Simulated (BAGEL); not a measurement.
**AlHOF (SMILES [O][AlH][F]): UHF/STO-3G (density fitting with qzvpp-jkfit)**

What is the vertical doublet–quartet gap of AlHOF at UHF/STO-3G (density fitting with qzvpp-jkfit)? 

The results are computed with BAGEL 1.2.2.

2 further runs of the same task are left out: 2 that didn't finish.

**1. The molecule**

AlHOF has 4 atoms, charge 0, and is taken as a doublet. SMILES: `[O][AlH][F]`. Geometry: relaxed at PBE0-D4/def2-TZVP.

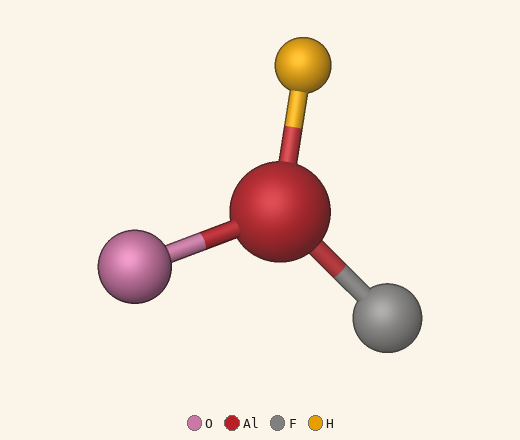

Viewed from a chosen angle; oxygen pink, aluminium red, fluorine grey, hydrogen amber.

**2. The energy at UHF/STO-3G (density fitting with qzvpp-jkfit)**

File input.json:

```json
{ "bagel" : [

{
  "title" : "molecule",
  "basis" : "sto-3g",
  "df_basis" : "qzvpp-jkfit",
  "angstrom" : true,
  "geometry" : [
    { "atom" : "O", "xyz" : [   -0.128300,   -1.061600,    1.299400 ] },
    { "atom" : "Al", "xyz" : [    0.038200,    0.026100,   -0.037000 ] },
    { "atom" : "F", "xyz" : [   -1.126500,   -0.010300,   -1.192200 ] },
    { "atom" : "H", "xyz" : [    1.272100,    0.985600,   -0.090400 ] }
  ]
},
{ "title" : "uhf", "nopen" : 1 },
{ "title" : "print", "file" : "orbitals.molden", "orbitals" : true }

]}
```

The run is started by

```
BAGEL_NUM_THREADS=1 BAGEL input.json > input.out
```

What it wrote:

```text
* using 1 threads per process

  ===============================================================
  ===============================================================

  *** Geometry ***

  { "atom" : "O", "xyz" : [     -0.242452,     -2.006133,      2.455510 ] },
  { "atom" : "Al", "xyz" : [      0.072188,      0.049322,     -0.069920 ] },
  { "atom" : "F", "xyz" : [     -2.128776,     -0.019464,     -2.252931 ] },
  { "atom" : "H", "xyz" : [      2.403921,      1.862514,     -0.170831 ] },

  Number of auxiliary basis functions:      300

  Since a DF basis is specified, we compute 2- and 3-index integrals:
    o Being stored without compression. Storage requirement is 0.001 GB

  Number of basis functions:       20
  Number of electrons      :       31

    * METHOD: MOLECULE                             0.06

  *** Open-shell HF ***

  === Nuclear Repulsion ===
    90.3172773721

      * DIIS with orbital gradients will be used.

  === UHF iteration (sto-3g) ===
      0       -411.31351650          0.06578395           0.01
      1       -411.48762069          0.02140404           0.01
      2       -411.50877073          0.00579277           0.01
      3       -411.51108992          0.00321403           0.01
      4       -411.51269103          0.00236912           0.01
      5       -411.51456669          0.00134699           0.01
      6       -411.51536731          0.00036311           0.01
      7       -411.51540756          0.00009214           0.01
      8       -411.51541159          0.00002623           0.01
      9       -411.51541489          0.00000907           0.01
     10       -411.51541612          0.00000522           0.01
     11       -411.51541661          0.00000255           0.01
     12       -411.51541673          0.00000081           0.01
     13       -411.51541674          0.00000021           0.01
     14       -411.51541674          0.00000015           0.01
     15       -411.51541674          0.00000011           0.01
     16       -411.51541674          0.00000005           0.01
     17       -411.51541674          0.00000003           0.01
     18       -411.51541674          0.00000002           0.01
     19       -411.51541674          0.00000002           0.01
     20       -411.51541674          0.00000002           0.01
     21       -411.51541674          0.00000001           0.01
     22       -411.51541674          0.00000001           0.01
    * SCF iteration converged.

    * S^2 (UHF) is 0.7559

    * Permanent dipole moment:
           (   -0.241449,    -0.270106,     0.124871) a.u.

    * METHOD: UHF                                  0.19

    * METHOD: PRINT                                0.00

  ===============================================================
```

Wall time 1.1 s (1 thread of Intel Xeon 6975P-C (Granite Rapids), shared host); peak memory 0.079 GiB.

**3. The quartet**

File job.json:

```json
{ "bagel" : [

{
  "title" : "molecule",
  "basis" : "sto-3g",
  "df_basis" : "qzvpp-jkfit",
  "angstrom" : true,
  "geometry" : [
    { "atom" : "O", "xyz" : [      -0.128300,      -1.061600,       1.299400 ] },
    { "atom" : "Al", "xyz" : [       0.038200,       0.026100,      -0.037000 ] },
    { "atom" : "F", "xyz" : [      -1.126500,      -0.010300,      -1.192200 ] },
    { "atom" : "H", "xyz" : [       1.272100,       0.985600,      -0.090400 ] }
  ]
},

{ "title" : "uhf", "charge" : 0, "nopen" : 3 },

{ "title" : "print", "file" : "orbitals.molden", "orbitals" : true }

]}
```

The run is started by

```
BAGEL_NUM_THREADS=1 BAGEL job.json > job.out
```

What it wrote:

```text
* using 1 threads per process

  ===============================================================
  ===============================================================

  *** Geometry ***

  { "atom" : "O", "xyz" : [     -0.242452,     -2.006133,      2.455510 ] },
  { "atom" : "Al", "xyz" : [      0.072188,      0.049322,     -0.069920 ] },
  { "atom" : "F", "xyz" : [     -2.128776,     -0.019464,     -2.252931 ] },
  { "atom" : "H", "xyz" : [      2.403921,      1.862514,     -0.170831 ] },

  Number of auxiliary basis functions:      300

  Since a DF basis is specified, we compute 2- and 3-index integrals:
    o Being stored without compression. Storage requirement is 0.001 GB

  Number of basis functions:       20
  Number of electrons      :       31

    * METHOD: MOLECULE                             0.06

  *** Open-shell HF ***

  === Nuclear Repulsion ===
    90.3172773721

      * DIIS with orbital gradients will be used.

  === UHF iteration (sto-3g) ===
      0       -411.11158274          0.03651750           0.01
      1       -411.19930670          0.01370381           0.01
      2       -411.21431418          0.00574167           0.01
      3       -411.21913221          0.00375353           0.01
      4       -411.22405854          0.00182605           0.01
      5       -411.22475817          0.00151058           0.01
      6       -411.22548799          0.00127721           0.01
      7       -411.22624657          0.00103204           0.01
      8       -411.22707666          0.00064073           0.01
      9       -411.22736075          0.00023134           0.01
     10       -411.22739570          0.00009907           0.01
     11       -411.22739910          0.00003615           0.01
     12       -411.22739968          0.00002489           0.01
     13       -411.22740005          0.00002603           0.01
     14       -411.22739982          0.00002440           0.01
     15       -411.22739878          0.00001506           0.01
     16       -411.22739850          0.00001108           0.01
     17       -411.22739847          0.00000978           0.01
     18       -411.22739848          0.00000611           0.01
     19       -411.22739849          0.00000302           0.01
     20       -411.22739850          0.00000177           0.01
     21       -411.22739850          0.00000103           0.01
     22       -411.22739850          0.00000097           0.01
     23       -411.22739850          0.00000098           0.01
     24       -411.22739850          0.00000089           0.01
     25       -411.22739850          0.00000040           0.01
     26       -411.22739850          0.00000031           0.01
     27       -411.22739850          0.00000025           0.01
     28       -411.22739850          0.00000024           0.01
     29       -411.22739850          0.00000017           0.01
     30       -411.22739850          0.00000014           0.01
     31       -411.22739850          0.00000008           0.01
     32       -411.22739850          0.00000006           0.01
     33       -411.22739850          0.00000006           0.01
     34       -411.22739850          0.00000005           0.01
     35       -411.22739850          0.00000005           0.01
     36       -411.22739850          0.00000005           0.01
     37       -411.22739850          0.00000005           0.01
     38       -411.22739850          0.00000004           0.01
     39       -411.22739850          0.00000004           0.01
     40       -411.22739850          0.00000002           0.01
     41       -411.22739850          0.00000001           0.01
     42       -411.22739850          0.00000001           0.01
    * SCF iteration converged.

    * S^2 (UHF) is 3.7704

    * Permanent dipole moment:
           (    0.029375,     0.867025,    -1.171254) a.u.

    * METHOD: UHF                                  0.38

    * METHOD: PRINT                                0.00

  ===============================================================
```

Wall time 1.5 s (1 thread of Intel Xeon 6975P-C (Granite Rapids), shared host); peak memory 0.079 GiB.

**4. Outcome**

At UHF/STO-3G (density fitting with qzvpp-jkfit):

| quantity | value |
| --- | --- |
| doublet: total energy | -411.51542 Eh |
| doublet: dipole moment | 0.97 D |
| doublet: ⟨S²⟩ | 0.756 |
| quartet: total energy | -411.22740 Eh |
| quartet: dipole moment | 3.70 D |
| quartet: ⟨S²⟩ | 3.770 |
| vertical energy of the quartet above the doublet | 7.837 eV |

At this shape the quartet lies 7.84 eV (181 kcal/mol) above the doublet. In a minimal basis such a difference can be off by several eV, whatever the method.
